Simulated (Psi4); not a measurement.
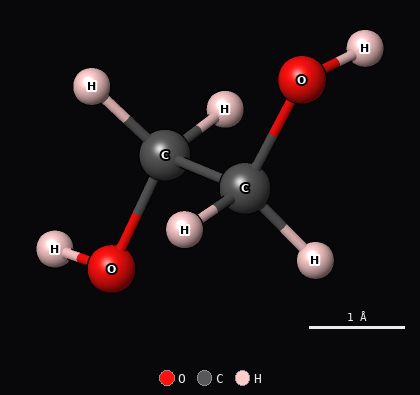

*The structure (ball-and-stick view, seen at a tilt).*

C₂H₆O₂: energy and gradient calculation

C₂H₆O₂, multiplicity 3, computed with CAM-B3LYP/6-31G*, UKS (Psi4 1.11).

The geometry is that of the parent species in another charge or spin state. The geometry comes from this level: PBE0-D4/def2-TZVP.

## The input (run.py)
```python
import numpy as np
from ase.calculators.psi4 import Psi4
from ase.io import read

a = read('c2h6o2.xyz')
calc = Psi4(atoms=a, method='cam-b3lyp', basis='6-31G*', memory='1600MB', num_threads=1, charge=0, multiplicity=3, label='c2h6o2', reference='uks')
calc.psi4.set_options({'puream': True, 'e_convergence': 1e-09, 'd_convergence': 1e-08, 'scf_type': 'pk', 'dft_radial_points': 99, 'dft_spherical_points': 590, 'maxiter': 200})
a.calc = calc

forces = a.get_forces()
print(f'energy: {a.get_potential_energy():.6f} eV')
print('forces / eV A^-1')
print(np.round(forces, 5))
```

## File c2h6o2.xyz
```
10
C2H6O2
O     -1.732000     0.054800    -0.233100
C     -0.380800     0.456800    -0.281400
C      0.425300    -0.548600     0.513500
O      1.797400    -0.224600     0.528400
H     -2.268700     0.718300    -0.670600
H     -0.233000     1.454800     0.151200
H     -0.009800     0.482600    -1.318200
H      0.244000    -1.555600     0.116200
H      0.091100    -0.540900     1.552900
H      2.149700    -0.348800    -0.356200
```

Launched with:
```bash
python run.py
```

## The program's output
```
gradient() will perform analytic gradient computation.

   => Loading Basis Set <=

    Name: 6-31G*
    Role: ORBITAL
    Keyword: BASIS

         ---------------------------------------------------------
                                   SCF
                              UKS Reference
                        1 Threads,   1525 MiB Core
         ---------------------------------------------------------

  ==> Geometry <==

    Molecular point group: c1
    Full point group: C1

    Geometry (in Angstrom), charge = 0, multiplicity = 3:

       Center              X                  Y                   Z               Mass
    ------------   -----------------  -----------------  -----------------  -----------------
         O           -1.757036091525     0.112918589466    -0.345608943188    15.994914619570
         C           -0.405836091525     0.514918589466    -0.393908943188    12.000000000000
         C            0.400263908475    -0.490481410534     0.400991056812    12.000000000000
         O            1.772363908475    -0.166481410534     0.415891056812    15.994914619570
         H           -2.293736091525     0.776418589466    -0.783108943188     1.007825032230
         H           -0.258036091525     1.512918589466     0.038691056812     1.007825032230
         H           -0.034836091525     0.540718589466    -1.430708943188     1.007825032230
         H            0.218963908475    -1.497481410534     0.003691056812     1.007825032230
         H            0.066063908475    -0.482781410534     1.440391056812     1.007825032230
         H            2.124663908475    -0.290681410534    -0.468708943188     1.007825032230

  Running in c1 symmetry.

  Rotational constants: A =      1.00964  B =      0.13316  C =      0.12428 [cm^-1]
  Rotational constants: A =  30268.28111  B =   3992.14214  C =   3725.95075 [MHz]
  Nuclear repulsion =  130.713669437011305

  Charge       = 0
  Multiplicity = 3
  Electrons    = 34
  Nalpha       = 18
  Nbeta        = 16

  ==> Algorithm <==

  SCF Algorithm Type is PK.
  DIIS enabled.
  MOM disabled.
  Fractional occupation disabled.
  Guess Type is SAD.
  Energy threshold   = 1.00e-09
  Density threshold  = 1.00e-08
  Integral threshold = 1.00e-12

  ==> Primary Basis <==

  Basis Set: 6-31G*
    Blend: 6-31G*
    Number of shells: 36
    Number of basis functions: 68
    Number of Cartesian functions: 72
    Spherical Harmonics?: true
    Max angular momentum: 2

  ==> DFT Potential <==

   => LibXC <=

    Version 7.1.2

   => Composite Functional: CAM-B3LYP <=

    CAM-B3LYP Hyb-GGA Exchange-Correlation Functional

    Deriv               =              1
    GGA                 =           TRUE
    Meta                =          FALSE

    Exchange Hybrid     =           TRUE
    MP2 Hybrid          =          FALSE

   => Exchange Functionals <=

    0.3500         Becke 88 [omega = 0.3300]
    0.4600   Short-range recipe for B88 functional - erf [omega = 0.3300]

   => Exact (HF) Exchange <=

    0.4600            HF,LR [omega = 0.3300]
    0.1900               HF

   => Correlation Functionals <=

    0.1900   Vosko, Wilk & Nusair (VWN5)
    0.8100   Lee, Yang & Parr

   => LibXC Density Thresholds  <==

    XC_HYB_GGA_XC_CAM_B3LYP:  1.00E-14

   => Molecular Quadrature <=

    Radial Scheme          =       TREUTLER
    Pruning Scheme         =           NONE
    Nuclear Scheme         =       TREUTLER

    Blocking Scheme        =         OCTREE
    BS radius alpha        =              1
    Pruning alpha          =              1
    Radial Points          =             99
    Spherical Points       =            590
    Total Points           =         548665
    Total Blocks           =           3923
    Max Points             =            256
    Max Functions          =             67
    Weights Tolerance      =       1.00E-15

  ==> Integral Setup <==

  Using in-core PK algorithm.
   Calculation information:
      Number of atoms:                  10
      Number of AO shells:              36
      Number of primitives:             84
      Number of atomic orbitals:        72
      Number of basis functions:        68

      Integral cutoff                 1.00e-12
      Number of threads:                 1

  Performing in-core PK
  Using 8259093 doubles for integral storage.
  We computed 211458 shell quartets total.
  Whereas there are 222111 unique shell quartets.

  Computing range-separated integrals for PK
  We computed 211458 wK shell quartets total.
  Whereas there are 222111 wK unique shell quartets.

  ==> DiskJK: Disk-Based J/K Matrices <==

    J tasked:                  Yes
    K tasked:                  Yes
    wK tasked:                 Yes
    Omega:               3.300E-01
    Memory [MiB]:              183
    Schwarz Cutoff:          1E-12

  Cached 100.0% of DFT collocation blocks in 0.939 [GiB].

  Minimum eigenvalue in the overlap matrix is 5.5221067111E-03.
  Reciprocal condition number of the overlap matrix is 1.1147534257E-03.
    Using symmetric orthogonalization.

  ==> Pre-Iterations <==

  SCF Guess: Superposition of Atomic Densities via on-the-fly atomic UHF (no occupation information).

   -------------------------
    Irrep   Nso     Nmo
   -------------------------
     A         68      68
   -------------------------
    Total      68      68
   -------------------------

  ==> Iterations <==

                        Total Energy        Delta E     RMS |[F,P]|

   @UKS iter SAD:  -229.51416962763477   -2.29514e+02   0.00000e+00
   @UKS iter   1:  -229.58014065115293   -6.59710e-02   1.02894e-02 ADIIS/DIIS
   @UKS iter   2:  -229.31395569498173    2.66185e-01   1.55585e-02 ADIIS/DIIS
   @UKS iter   3:  -229.72584807411297   -4.11892e-01   6.91184e-03 ADIIS/DIIS
   @UKS iter   4:  -229.82506621110801   -9.92181e-02   1.05168e-03 ADIIS/DIIS
   @UKS iter   5:  -229.83070510623378   -5.63890e-03   1.00786e-03 ADIIS/DIIS
   @UKS iter   6:  -229.83529545154684   -4.59035e-03   5.57892e-04 ADIIS/DIIS
   @UKS iter   7:  -229.83938408722682   -4.08864e-03   6.10498e-04 ADIIS/DIIS
   @UKS iter   8:  -229.84608310479382   -6.69902e-03   4.50844e-04 ADIIS/DIIS
   @UKS iter   9:  -229.85106158655398   -4.97848e-03   1.87780e-04 ADIIS/DIIS
   @UKS iter  10:  -229.85144881631942   -3.87230e-04   1.86980e-04 ADIIS/DIIS
   @UKS iter  11:  -229.85151047319118   -6.16569e-05   7.17903e-05 DIIS
   @UKS iter  12:  -229.85166075442325   -1.50281e-04   5.12673e-05 DIIS
   @UKS iter  13:  -229.85168550796362   -2.47535e-05   1.31334e-05 DIIS
   @UKS iter  14:  -229.85169005274264   -4.54478e-06   7.45116e-06 DIIS
   @UKS iter  15:  -229.85169018789361   -1.35151e-07   1.91832e-05 DIIS
   @UKS iter  16:  -229.85169166072581   -1.47283e-06   7.08930e-06 DIIS
   @UKS iter  17:  -229.85169189488147   -2.34156e-07   1.82318e-06 DIIS
   @UKS iter  18:  -229.85169192507692   -3.01955e-08   5.00274e-07 DIIS
   @UKS iter  19:  -229.85169192741398   -2.33706e-09   1.21847e-07 DIIS
   @UKS iter  20:  -229.85169192759312   -1.79142e-10   3.48783e-08 DIIS
   @UKS iter  21:  -229.85169192763135   -3.82272e-11   1.73896e-08 DIIS
   @UKS iter  22:  -229.85169192763868   -7.33280e-12   7.16611e-09 DIIS
  Energy and wave function converged.

  ==> Post-Iterations <==

   Electrons on quadrature grid:
      Nalpha   =   18.0000003756 ; deviation = 3.756e-07
      Nbeta    =   16.0000002257 ; deviation = 2.257e-07
      Ntotal   =   34.0000006012 ; deviation = 6.012e-07

   @Spin Contamination Metric:   3.669668587E-03
   @S^2 Expected:                2.000000000E+00
   @S^2 Observed:                2.003669669E+00
   @S   Expected:                1.000000000E+00
   @S   Observed:                1.000000000E+00

    Orbital Energies [Eh]
    ---------------------

    Alpha Occupied:

       1A    -19.362910     2A    -19.219751     3A    -10.332671
       4A    -10.311495     5A     -1.232095     6A     -1.113795
       7A     -0.860373     8A     -0.729534     9A     -0.674389
      10A     -0.628267    11A     -0.585658    12A     -0.562496
      13A     -0.513988    14A     -0.482993    15A     -0.458883
      16A     -0.406297    17A     -0.350716    18A     -0.067716

    Alpha Virtual:

      19A      0.103736    20A      0.163751    21A      0.170672
      22A      0.189009    23A      0.207821    24A      0.230606
      25A      0.279084    26A      0.292026    27A      0.549632
      28A      0.599100    29A      0.599686    30A      0.610847
      31A      0.695057    32A      0.729130    33A      0.818562
      34A      0.852850    35A      0.866540    36A      0.896335
      37A      0.927026    38A      0.931194    39A      0.970098
      40A      0.997229    41A      1.017336    42A      1.047684
      43A      1.107516    44A      1.173251    45A      1.256740
      46A      1.393907    47A      1.478658    48A      1.501561
      49A      1.650295    50A      1.672879    51A      1.693114
      52A      1.740411    53A      1.854591    54A      1.864169
      55A      1.998063    56A      2.024358    57A      2.090752
      58A      2.110342    59A      2.206140    60A      2.301348
      61A      2.353461    62A      2.460335    63A      2.474485
      64A      2.522364    65A      2.602494    66A      2.659584
      67A      2.889397    68A      2.926390

    Beta Occupied:

       1A    -19.332391     2A    -19.218700     3A    -10.330801
       4A    -10.311664     5A     -1.160045     6A     -1.110482
       7A     -0.842295     8A     -0.719836     9A     -0.643003
      10A     -0.594450    11A     -0.552771    12A     -0.537792
      13A     -0.480327    14A     -0.463900    15A     -0.404421
      16A     -0.348380

    Beta Virtual:

      17A     -0.168043    18A      0.105726    19A      0.131111
      20A      0.173138    21A      0.191049    22A      0.202444
      23A      0.236552    24A      0.239665    25A      0.285778
      26A      0.299002    27A      0.557757    28A      0.609263
      29A      0.610579    30A      0.618764    31A      0.701041
      32A      0.747958    33A      0.849080    34A      0.856823
      35A      0.882488    36A      0.911086    37A      0.935513
      38A      0.939486    39A      1.001590    40A      1.021329
      41A      1.031355    42A      1.075070    43A      1.115905
      44A      1.183165    45A      1.270059    46A      1.405465
      47A      1.488457    48A      1.515448    49A      1.660718
      50A      1.698245    51A      1.732944    52A      1.753521
      53A      1.864240    54A      1.878615    55A      2.002671
      56A      2.048801    57A      2.104957    58A      2.121619
      59A      2.214266    60A      2.316817    61A      2.365170
      62A      2.471459    63A      2.507488    64A      2.532215
      65A      2.611493    66A      2.665905    67A      2.905230
      68A      2.928484

    Final Occupation by Irrep:
              A
    DOCC [    16 ]
    SOCC [     2 ]
    NA   [    18 ]
    NB   [    16 ]

  @UKS Final Energy:  -229.85169192763868

   => Energetics <=

    Nuclear Repulsion Energy =            130.7136694370113048
    One-Electron Energy =                -571.1670257410152090
    Two-Electron Energy =                 232.5838455196270900
    DFT Exchange-Correlation Energy =     -21.9821811432618439
    Empirical Dispersion Energy =           0.0000000000000000
    VV10 Nonlocal Energy =                  0.0000000000000000
    Total Energy =                       -229.8516919276386830

  UHF NO Occupations:
  HONO-2 :   16  A 1.9991599
  HONO-1 :   17  A 1.0000000
  HONO-0 :   18  A 1.0000000
  LUNO+0 :   19  A 0.0008401
  LUNO+1 :   20  A 0.0005133
  LUNO+2 :   21  A 0.0002350
  LUNO+3 :   22  A 0.0001479

Computation Completed

Properties will be evaluated at   0.000000,   0.000000,   0.000000 [a0]

Properties computed using the SCF density matrix

 Multipole Moments:

 ------------------------------------------------------------------------------------
     Multipole            Electronic (a.u.)      Nuclear  (a.u.)        Total (a.u.)
 ------------------------------------------------------------------------------------

 L = 1.  Multiply by 2.5417464519 to convert [e a0] to [Debye]
 Dipole X            :          0.8090897           -0.1657802            0.6433095
 Dipole Y            :         -0.8501036            0.5238926           -0.3262110
 Dipole Z            :          0.7777907           -1.1243947           -0.3466040
 Magnitude           :                                                    0.8002469

 ------------------------------------------------------------------------------------

	total time  =         39 seconds =       0.65 minutes

         ------------------------------------------------------------
                                   SCF GRAD
         ------------------------------------------------------------

  ==> Geometry <==

    Molecular point group: c1
    Full point group: C1

    Geometry (in Angstrom), charge = 0, multiplicity = 3:

       Center              X                  Y                   Z               Mass
    ------------   -----------------  -----------------  -----------------  -----------------
         O           -1.757036091525     0.112918589466    -0.345608943188    15.994914619570
         C           -0.405836091525     0.514918589466    -0.393908943188    12.000000000000
         C            0.400263908475    -0.490481410534     0.400991056812    12.000000000000
         O            1.772363908475    -0.166481410534     0.415891056812    15.994914619570
         H           -2.293736091525     0.776418589466    -0.783108943188     1.007825032230
         H           -0.258036091525     1.512918589466     0.038691056812     1.007825032230
         H           -0.034836091525     0.540718589466    -1.430708943188     1.007825032230
         H            0.218963908475    -1.497481410534     0.003691056812     1.007825032230
         H            0.066063908475    -0.482781410534     1.440391056812     1.007825032230
         H            2.124663908475    -0.290681410534    -0.468708943188     1.007825032230

  Nuclear repulsion =  130.713669437011305

  ==> Basis Set <==

  Basis Set: 6-31G*
    Blend: 6-31G*
    Number of shells: 36
    Number of basis functions: 68
    Number of Cartesian functions: 72
    Spherical Harmonics?: true
    Max angular momentum: 2

  ==> DirectJKGrad: Integral-Direct SCF Gradients <==

    Gradient:                    1
    J tasked:                  Yes
    K tasked:                  Yes
    wK tasked:                 Yes
    Omega:               3.300E-01
    Integrals threads:           1
    Schwarz Cutoff:          1E-12

  ==> DFT Potential <==

   => LibXC <=

    Version 7.1.2

   => Composite Functional: CAM-B3LYP <=

    CAM-B3LYP Hyb-GGA Exchange-Correlation Functional

    Deriv               =              1
    GGA                 =           TRUE
    Meta                =          FALSE

    Exchange Hybrid     =           TRUE
    MP2 Hybrid          =          FALSE

   => Exchange Functionals <=

    0.3500         Becke 88 [omega = 0.3300]
    0.4600   Short-range recipe for B88 functional - erf [omega = 0.3300]

   => Exact (HF) Exchange <=

    0.4600            HF,LR [omega = 0.3300]
    0.1900               HF

   => Correlation Functionals <=

    0.1900   Vosko, Wilk & Nusair (VWN5)
    0.8100   Lee, Yang & Parr

   => LibXC Density Thresholds  <==

    XC_HYB_GGA_XC_CAM_B3LYP:  1.00E-14

   => Molecular Quadrature <=

    Radial Scheme          =       TREUTLER
    Pruning Scheme         =           NONE
    Nuclear Scheme         =       TREUTLER

    Blocking Scheme        =         OCTREE
    BS radius alpha        =              1
    Pruning alpha          =              1
    Radial Points          =             99
    Spherical Points       =            590
    Total Points           =         548665
    Total Blocks           =           3923
    Max Points             =            256
    Max Functions          =             67
    Weights Tolerance      =       1.00E-15

  -Total Gradient:
     Atom            X                  Y                   Z
    ------   -----------------  -----------------  -----------------
       1       -0.067286148745     0.101653112842    -0.063950079340
       2       -0.050160271630     0.019601683305    -0.021807216325
       3        0.007157119383     0.004400595055     0.001772466763
       4       -0.004053843921    -0.003440201614    -0.009128043955
       5        0.094834387372    -0.110994447351     0.073772536380
       6        0.013159540686    -0.008611525327     0.007361216528
       7        0.013629334094    -0.006645465401     0.006675487259
       8       -0.001816980509     0.002052885168    -0.000935538523
       9       -0.001944164699     0.000718100993    -0.001126414165
      10       -0.003522332044     0.001263461052     0.007370983810

	total time  =          6 seconds =       0.10 minutes
```

## Standard output
```
energy: -6254.583117 eV
forces / eV A^-1
[[ 3.45999 -5.22721  3.28845]
 [ 2.57934 -1.00796  1.12137]
 [-0.36803 -0.22629 -0.09114]
 [ 0.20846  0.1769   0.46938]
 [-4.87658  5.70756 -3.79354]
 [-0.67669  0.44282 -0.37853]
 [-0.70085  0.34172 -0.34327]
 [ 0.09343 -0.10556  0.04811]
 [ 0.09997 -0.03693  0.05792]
 [ 0.18113 -0.06497 -0.37903]]
```

## Summary

```tsv
quantity	value
outcome	converged
total energy	−229.851692 hartree
basis functions	68
largest force	8.411 eV/Å
⟨S²⟩	2.004
dipole moment	2.03 D
hardware	1 thread of Intel Xeon (Sapphire Rapids), 16 GiB of memory available, shared host
wall time	47 s
peak memory	1.3 GiB
```
